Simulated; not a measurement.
## C8H11N: one change and its effect

System: C8H11N, charge +1, multiplicity 2.
Method of the first run: UKS PBE-D4/def2-TZVPP.

The geometry comes from this level: PBE0-D4/def2-TZVP. Text and figures count atoms from 1; the logs count them from 0 in places.

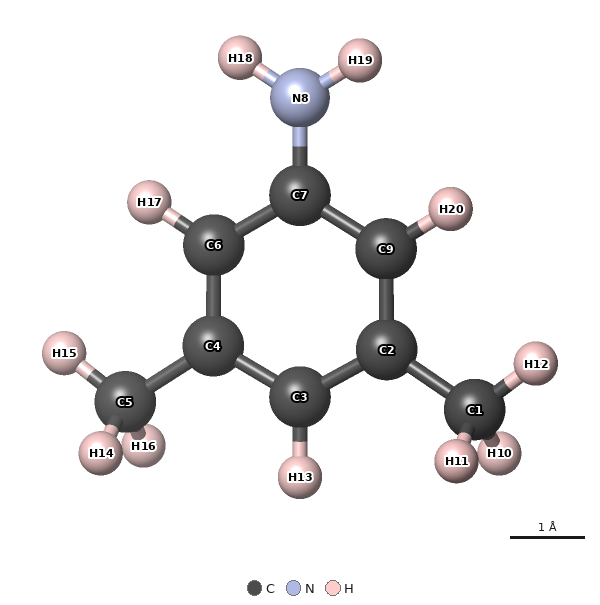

Figure 1. The structure as given in the input (ball-and-stick view, seen at an oblique angle; atoms are numbered from 1 in the order of the input). Bond lengths as drawn: C–C 1.37 to 1.49 Å, C–H 1.08 to 1.09 Å, C–N 1.33 Å and H–N 1.01 Å.

## Input, the first run
```yaml
crystal:
  periodic: [false, false, false]
  atoms:
    - { symbol: C, position_ang: [2.80454835, 0.4709673, -0.59263883] }
    - { symbol: C, position_ang: [1.36047671, 0.27619468, -0.27952842] }
    - { symbol: C, position_ang: [0.86999603, -1.02489329, -0.01411439] }
    - { symbol: C, position_ang: [-0.48509141, -1.29748732, 0.2913057] }
    - { symbol: C, position_ang: [-0.91402182, -2.69979382, 0.55752075] }
    - { symbol: C, position_ang: [-1.35806523, -0.2460761, 0.33008173] }
    - { symbol: C, position_ang: [-0.89417178, 1.07368322, 0.06753361] }
    - { symbol: "N", position_ang: [-1.7465418, 2.08765805, 0.10705287] }
    - { symbol: C, position_ang: [0.47483242, 1.31680093, -0.23679743] }
    - { symbol: H, position_ang: [3.08528614, -0.10582039, -1.47780622] }
    - { symbol: H, position_ang: [3.42650334, 0.11411045, 0.23248394] }
    - { symbol: H, position_ang: [3.0416735, 1.51811715, -0.77461838] }
    - { symbol: H, position_ang: [1.56850458, -1.85573251, -0.0462252] }
    - { symbol: H, position_ang: [-0.36075379, -3.11496284, 1.40402899] }
    - { symbol: H, position_ang: [-1.97861358, -2.76258518, 0.77795397] }
    - { symbol: H, position_ang: [-0.70185662, -3.33534762, -0.30624325] }
    - { symbol: H, position_ang: [-2.40662947, -0.40192936, 0.55931855] }
    - { symbol: H, position_ang: [-2.72279798, 1.94518782, 0.32014386] }
    - { symbol: H, position_ang: [-1.44595238, 3.03390832, -0.07471164] }
    - { symbol: H, position_ang: [0.8004448, 2.33268052, -0.43248022] }
magnetization:
  spin_polarized: true
  initial_magnetization: 1
total_charge: 1
basis:
  gaussian: { orbitals: def2-TZVPP }
hamiltonian:
  xc: pbe
  dispersion: d4
```

Command:
```bash
dft run input.yaml --threads 8 --pin off --max-ram 22528MiB --backend cpu --events-out ev --progress --plain --runs-dir out
```

Hardware: 8 threads of Intel Xeon @ 2.70GHz, 189 GiB of memory available, shared host.

## Output (the first run)
```
Engine: dft, x86_64-unknown-linux-gnu
Functional definition: PBE
  parameter kappa = 0.804
  parameter beta = 0.06672455060314922
  exchange = pbe_x(kappa = kappa, mu = beta*pi^2/3)
  correlation = pbe_c(beta = beta)
2244 factors; their error is unknown
mean field evaluation 1: about -9919.7289 eV, gradient 7.9e1 eV
mean field evaluation 2: about -9881.1088 eV, gradient 1.1e2 eV
mean field evaluation 4: about -9946.1970 eV, gradient 2.4e1 eV
mean field evaluation 8: about -9949.4131 eV, gradient 2.5e-1 eV
mean field evaluation 16: about -9949.3470 eV, gradient 1.3e-2 eV
mean field -9949.34703057 eV, -365.6317594637 hartree, gradient 6.0e-5 eV, S^2 0.757994; 1 other end points of the search recorded, 0 dependent functions left out
reference -9949.34708073 eV, -365.6317613071 hartree; 33, 32 occupied and 400, 401 virtual orbitals, 2244 factors
Total energy: -9949.84278799 eV, -365.6499782131 hartree
```

The input of the second run differs as follows (lines with − go, lines with + come):
```diff
-  xc: pbe
+  xc: r2scan
```

Predict how the results change.

The total energies belong to different methods, so their difference says nothing on which is more stable or more accurate. The functional changes from PBE to r2SCAN. On the same kind of shared host the second run took about 1.6 times as long.

## Output (the second run)
```
Engine: dft, x86_64-unknown-linux-gnu
Functional definition: r2SCAN
  parameter k0 = 0.174
  parameter k1 = 0.065
  parameter a1 = 4.9479
  exchange = r2scan_x(k0 = k0, k1 = k1, a1 = a1)
  correlation = r2scan_c
2244 factors; their error is unknown
mean field evaluation 1: about -9932.2117 eV, gradient 7.2e1 eV
mean field evaluation 2: about -9918.9366 eV, gradient 8.5e1 eV
mean field evaluation 4: about -9955.7735 eV, gradient 1.3e1 eV
mean field evaluation 8: about -9956.7199 eV, gradient 2.3e-1 eV
mean field evaluation 16: about -9956.6645 eV, gradient 3.5e-3 eV
mean field -9956.66445017 eV, -365.9006696744 hartree, gradient 6.2e-5 eV, S^2 0.778644; 1 other end points of the search recorded, 0 dependent functions left out
reference -9956.66446750 eV, -365.9006703110 hartree; 33, 32 occupied and 400, 401 virtual orbitals, 2244 factors
Total energy: -9956.79867810 eV, -365.9056024597 hartree
```

## The two runs side by side

```csv
quantity,the first run,the second run
outcome,converged,converged
total energy (hartree),−365.649978,−365.905602
⟨S²⟩,0.758,0.779
basis functions,433,433
wall time (shared host),8.1 s,13 s
```
